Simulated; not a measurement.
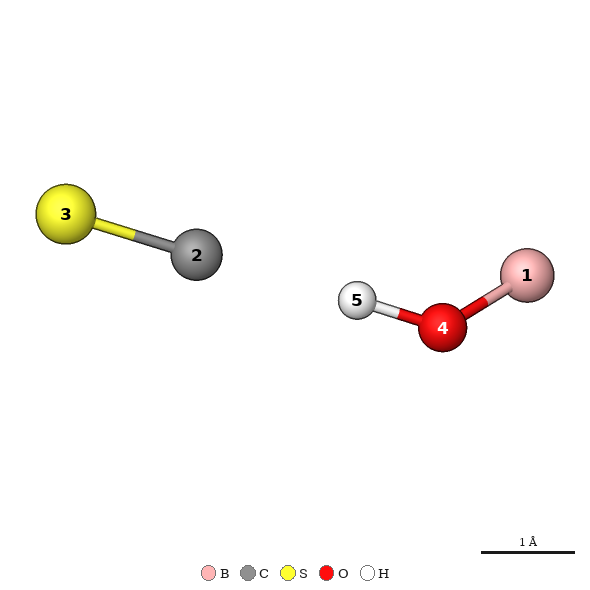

The atoms are numbered. Computed geometry: PBE0-D4/def2-TZVP optimisation. No frequency run is at hand to confirm it as a minimum.

How are the neighbours of atom 4 arranged?

O4 has 2 neighbours (B1 at 1.28, H5 at 0.99 Å); the arrangement is bent.

Which bond is the longest?

C2–S3, 1.515 Å.

Run time: the PBE0-D4/def2-TZVP run behind this (5 atoms in its input) took 19 s (wall time) on 2 threads of Arm Neoverse V2. The host was shared with other jobs. The program was a development build.
